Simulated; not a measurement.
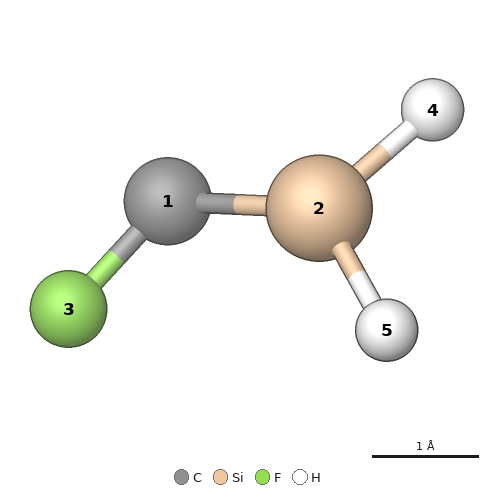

The atoms are numbered. State: charge −1, singlet. Computed geometry: PBE0-D4/def2-TZVPD optimisation. No frequency run is at hand to confirm it as a minimum.

What are the angles Si2–C1–F3, C1–Si2–H4, C1–Si2–H5, H4–Si2–H5?

```
    angle  degrees
Si2–C1–F3    116.4
C1–Si2–H4    111.8
C1–Si2–H5    131.4
H4–Si2–H5    109.0
```

Run time: the PBE0-D4/def2-TZVPD run behind this (5 atoms in its input) took 33 s of wall time on 2 threads of Arm Neoverse V2. The host was shared, so the time is rough. The program was a development build.
